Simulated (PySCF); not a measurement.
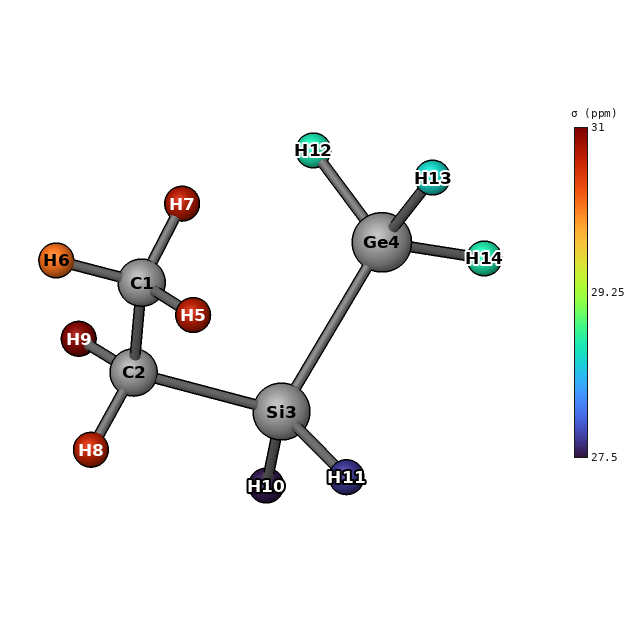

Atoms are coloured by their isotropic NMR shieldings (H only, the others grey). Computed geometry: GFN2-xTB optimisation. No frequency run is at hand to confirm it as a minimum. Method: GIAO PBE0/pcSseg-1 NMR shielding, non-relativistic, gas phase (PySCF 2.14.0).

Which H atom is the most shielded (lowest chemical shift)?

Answer. H9 (30.94 ppm).

Which H atom is the least shielded (highest chemical shift)?

Answer. H10 (27.55 ppm).

How wide is the range of H shifts?

Answer. 3.39 ppm.

List the isotropic NMR shieldings of the H atoms.

| atom | σ (ppm) |
| --- | --- |
| H5 | 30.72 |
| H6 | 30.19 |
| H7 | 30.74 |
| H8 | 30.66 |
| H9 | 30.94 |
| H10 | 27.55 |
| H11 | 27.69 |
| H12 | 28.69 |
| H13 | 28.57 |
| H14 | 28.72 |

The geometry is semi-empirical. Around Ge, Si such bond lengths and angles can be off by a tenth of an ångström or more and by several degrees, and values that hang on the shape move with them.

Run time: the PBE0/pcSseg-1 NMR shielding run behind this (14 atoms in its input) took 13 s (wall time) on one thread (processor not recorded).
